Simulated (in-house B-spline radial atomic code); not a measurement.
The U³⁹⁺ ion; electrons: [He] 2s2 2p5 3s2 3p5 3d10 4s2 4p6 4d10 4f9 (2p1/2: 2, 2p3/2: 3, 3p1/2: 1, 3p3/2: 4, 4f5/2: 3.8571, 4f7/2: 5.1429). Level of theory: Dirac-Hartree-Fock, average of configuration, Fermi nucleus, basis-set limit. Computed with an in-house B-spline radial code.

Wanted: the radial probability densities P² (large components) of 3p1/2 and 2p1/2.

2p1/2: outer maximum at 0.0346 bohr, ⟨r⟩ = 0.0456 bohr, 0 nodes, eigenvalue −23.02 keV; 3p1/2: outer maximum at 0.126 bohr, ⟨r⟩ = 0.137 bohr, 1 node, eigenvalue −6893 eV.

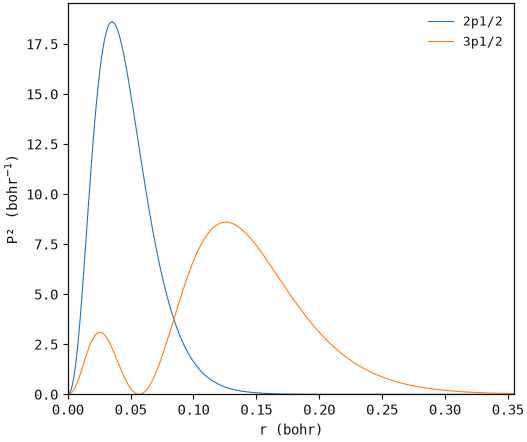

The run behind this needed 0.78 s of wall time on one thread (processor not recorded).
